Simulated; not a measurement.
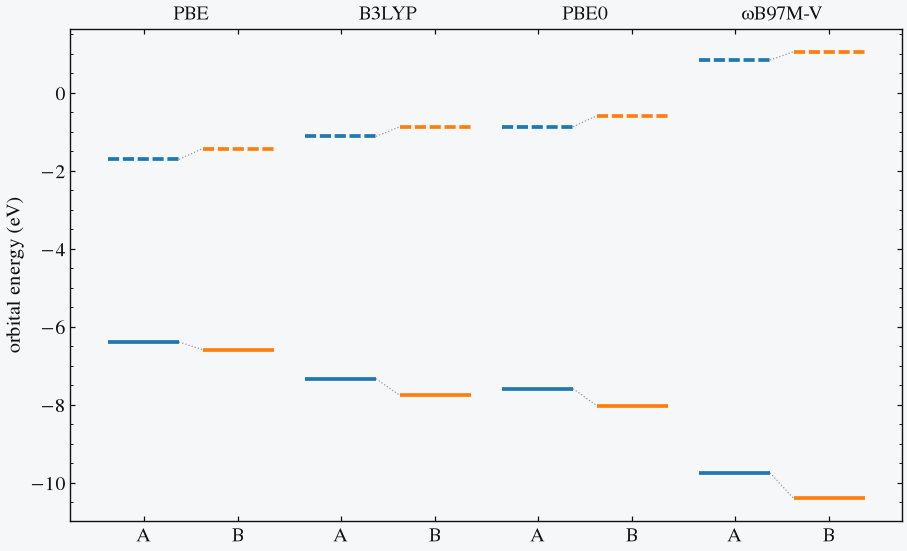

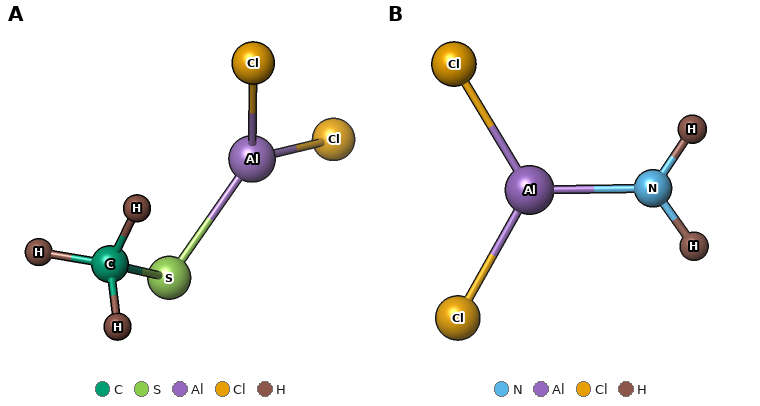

One change: A, CH₃AlCl₂S (SMILES C[S][Al]([Cl])[Cl]), becomes B, AlNH₂Cl₂ (SMILES [NH2][Al]([Cl])[Cl]). CH₃S (bound through S) on Al is replaced by NH₂. HOMO (solid) and LUMO (dashed) computed in def2-TZVPP at PBE0-D4/def2-TZVP geometries, both minima by their frequencies, gas phase. Empty levels above zero depend strongly on the basis.

What does the change do to HOMO and LUMO?

Answer. PBE: the HOMO falls by 0.20 eV, the LUMO rises by 0.28 eV, and the separation goes from 4.68 to 5.16 eV. B3LYP: the HOMO falls by 0.42 eV, the LUMO rises by 0.25 eV, and the separation goes from 6.21 to 6.89 eV. PBE0: the HOMO falls by 0.43 eV, the LUMO rises by 0.28 eV, and the separation goes from 6.72 to 7.43 eV. ωB97M-V: the HOMO falls by 0.66 eV, the LUMO rises by 0.22 eV, and the separation goes from 10.59 to 11.46 eV.

Do the functionals agree on the effect?

Answer. They agree on the direction for both levels; the HOMO shift lies between −0.66 and −0.20 eV and the LUMO shift between 0.22 and 0.28 eV, while the separations themselves differ by up to 6.3 eV between functionals.

Caveats: one conformer of each flexible molecule.
